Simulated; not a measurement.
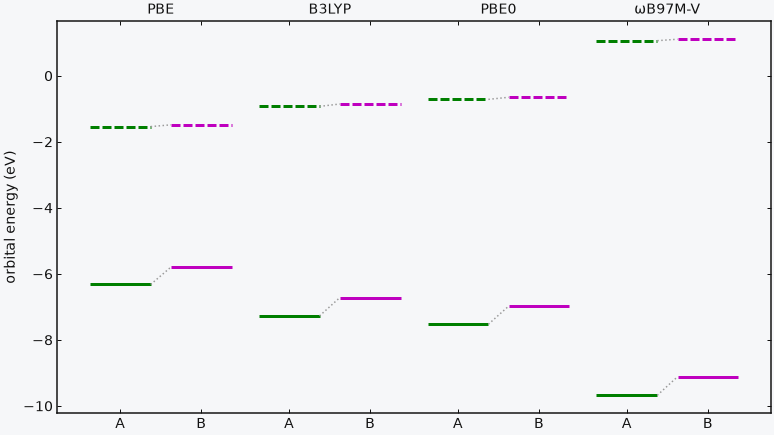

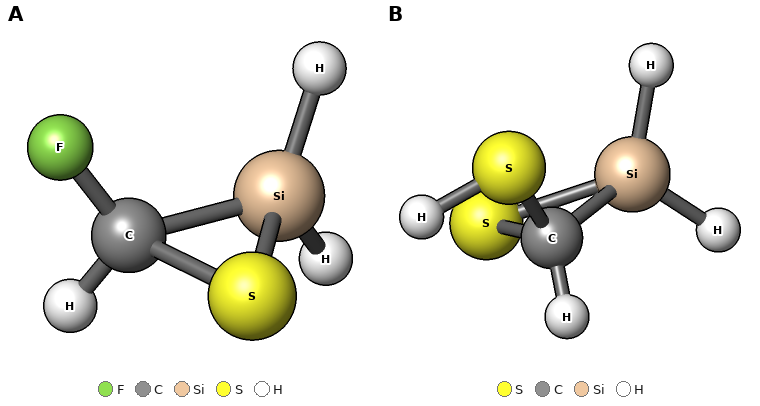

One change: A, CH₃FSSi (SMILES F[C@H]1[SiH2]S1), becomes B, CH₄S₂Si (SMILES S[C@@H]1[SiH2]S1). F on C is replaced by SH. HOMO (solid) and LUMO (dashed) computed in def2-TZVPP at PBE0-D4/def2-TZVP geometries, both minima by their frequencies, gas phase. Empty levels above zero depend strongly on the basis.

What does the change do to HOMO and LUMO?

PBE: the HOMO rises by 0.53 eV, the LUMO rises by 0.05 eV, and the separation goes from 4.78 to 4.31 eV. B3LYP: the HOMO rises by 0.55 eV, the LUMO rises by 0.07 eV, and the separation goes from 6.35 to 5.87 eV. PBE0: the HOMO rises by 0.55 eV, the LUMO rises by 0.06 eV, and the separation goes from 6.81 to 6.33 eV. ωB97M-V: the HOMO rises by 0.56 eV, the LUMO rises by 0.04 eV, and the separation goes from 10.74 to 10.22 eV.

Do the functionals agree on the effect?

They agree on the direction for both levels; the HOMO shift lies between 0.53 and 0.56 eV and the LUMO shift between 0.04 and 0.07 eV, while the separations themselves differ by up to 6.0 eV between functionals.
